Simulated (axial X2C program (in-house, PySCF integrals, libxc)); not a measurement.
# Run report: ThBr, relativistic diatomic calculation

ThBr, single determinant with M_S = 1/2 and |Λ| = 2. Computed at this level: BHandHLYP, spin-free X2C-1e, Th dyall-cv3z, Br dyall-cv3z (cores contracted) (axial X2C program (in-house, PySCF integrals, libxc)).

**Input file**
```
{"zs": [90, 35], "q": 0, "bas": ["dyall-cv3z", "dyall-cv3z"], "levels": ["PBE0", "HF", "M06", "PBEsol", "BHandHLYP"], "cc": true, "r0": 2.89, "thr": -2.0, "nmax": 140}
```

The line is the task of a batch: nuclear charges, charge, bases, the levels to run, a first guess of the distance and further settings. This report covers BHandHLYP without spin-orbit coupling. The log is that of the reference distance 2.662 Å.

Hardware: 2 threads of Arm Neoverse V1, 24 GiB of memory available, shared host.

Launched within a batch (the task file carries these settings):
```bash
python <driver script> task.json out
```

**The program's output**
```
spin-free X2C-1e  BHandHLYP
basis functions 329  fitting functions 1517  grid points 5802
iter        total energy     max residual
   1     -29062.204224218     2.15e-01
   2     -29062.208605836     5.16e-03
   3     -29062.208702553     4.58e-03
   4     -29062.209700681     1.58e-03
   5     -29062.209790485     1.23e-03
   6     -29062.209907713     1.09e-03
   7     -29062.209983879     6.77e-04
   8     -29062.210036626     4.19e-04
   9     -29062.210049625     2.66e-04
  10     -29062.210055970     1.48e-04
  11     -29062.210059096     8.20e-05
  12     -29062.210060516     3.94e-05
  13     -29062.210060899     2.73e-05
  14     -29062.210061093     1.68e-05
  15     -29062.210061145     7.92e-06
  16     -29062.210061160     1.83e-06
  17     -29062.210061160     6.93e-07
converged
one-electron -40800.74596276  Coulomb 11671.06234097  exact exchange -275.02713240  xc functional -283.68571358  nuclear repulsion 626.18640661
```

**The points of the curve**

```tsv
R (Å)	E (hartree)	dipole (D; origin at the first atom, positive when the second is positive)	highest filled (eV)	lowest empty (eV)
2.316	−29062.166175	−1.09	−4.67	−0.90
2.422	−29062.191099	−1.42	−4.78	−1.02
2.502	−29062.201970	−1.71	−4.85	−1.12
2.582	−29062.207882	−2.03	−4.92	−1.23
2.662	−29062.210061	−2.38	−4.99	−1.33
2.755	−29062.209118	−2.81	−5.08	−1.45
2.848	−29062.205509	−3.26	−5.17	−1.57
2.968	−29062.198295	−3.87	−5.29	−1.73
3.115	−29062.187253	−4.66	−5.45	−1.93
3.328	−29062.169604	−5.90	−5.69	−2.22
3.620	−29062.146034	−7.77	−6.02	−2.58
3.993	−29062.120165	−10.26	−6.36	−2.95
```

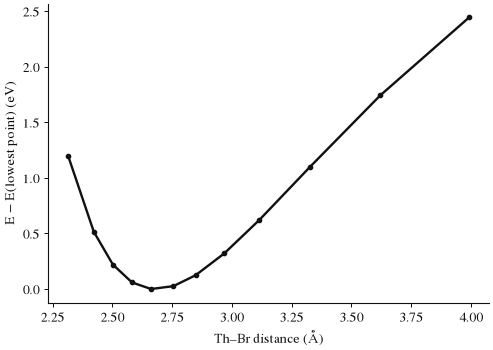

Energy at 12 bond lengths, for one set of occupations held fixed; the line joins the points. A polynomial of degree 6 through 9 points gives rₑ = 2.681 Å, ωₑ = 225.9 cm⁻¹, ωₑxₑ = 0.43 cm⁻¹ and Bₑ = 0.03982 cm⁻¹. The minimum lies 4.36 eV below Th + Br, each computed as one determinant at the same level.

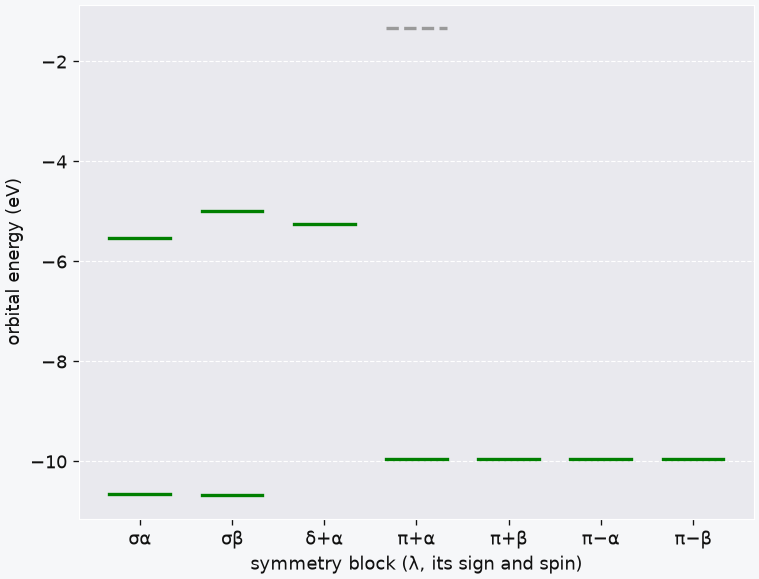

Orbital energies near the frontier at 2.66 Å, filled (solid) and empty (dashed); a label such as π−α means λ = −1 and α spin. The highest filled orbital (σβ; 81 % Th s, 8 % Th d) lies at −4.99 eV, the lowest empty one (π+α; 72 % Th d, 20 % Th p) at −1.33 eV.

**Results in brief**

- outcome: converged
- bond length rₑ: 2.681 Å
- ωₑ: 225.9 cm⁻¹
- energy at the minimum: −29062.21014 hartree
- depth below the fragments: 4.36 eV
- largest ⟨S²⟩ along the curve: 1.29
- wall time: 23 s (CPU time 46 s)

**Notes**

⟨S²⟩ reaches 1.29 where a pure state of this multiplicity has 0.75, so the determinant is spin-contaminated.
